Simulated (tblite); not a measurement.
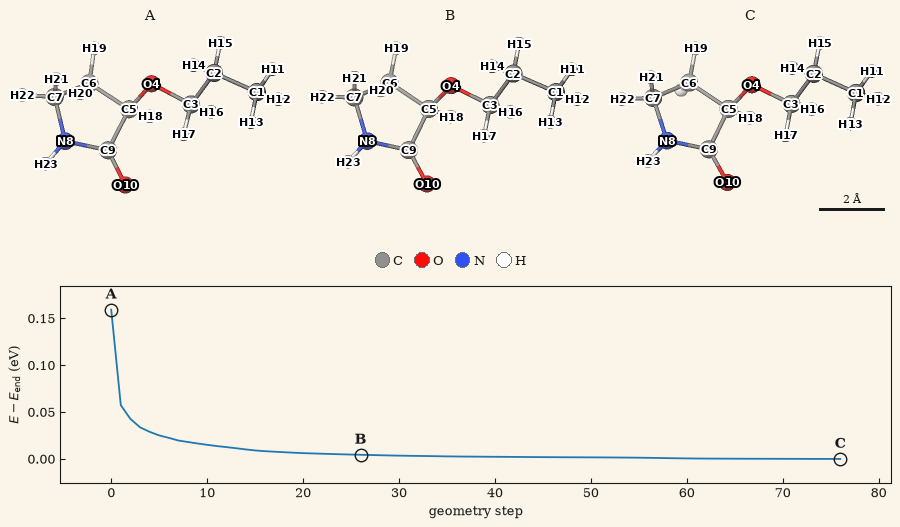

Frames of a relaxation of C$_{7}$H$_{13}$NO$_{2}$, marked on the history of the run. The picture is a ball-and-stick view, seen from a free direction.

Theory: GFN2-xTB geometry optimisation, gas phase in tblite 0.8.0. 

> Describe the path.

Over 76 geometry steps the energy falls by 0.159 eV. The atom that moves furthest after the best rigid fit is H21 (0.21 Å). Largest moves by element: H 0.21 Å, O 0.20 Å, C 0.10 Å, N 0.08 Å. Among the contacts that change: N8–C9 1.386 → 1.345 Å, C3–O4 1.445 → 1.416 Å, C1–H13 1.105 → 1.087 Å, O4–C5 1.430 → 1.413 Å. Among the angles between lasting bonds that change: O4–C5–C9 115.5° → 110.4°, C7–N8–H23 126.6° → 122.1°, C7–N8–C9 111.8° → 115.3°. From step 0 to 26: H23 moves most (0.13 Å), energy −0.155 eV. From step 26 to 76: O10 moves most (0.14 Å), energy −0.004 eV.

```tsv
step	E − E(0), eV
0	0.0000
1	-0.1019
2	-0.1166
3	-0.1255
4	-0.1304
5	-0.1342
6	-0.1368
7	-0.1397
8	-0.1413
9	-0.1428
10	-0.1443
13	-0.1479
17	-0.1516
20	-0.1531
24	-0.1544
27	-0.1551
31	-0.1560
34	-0.1564
38	-0.1569
41	-0.1571
45	-0.1574
48	-0.1576
52	-0.1577
55	-0.1580
59	-0.1586
62	-0.1589
66	-0.1591
69	-0.1592
73	-0.1593
76	-0.1593
```
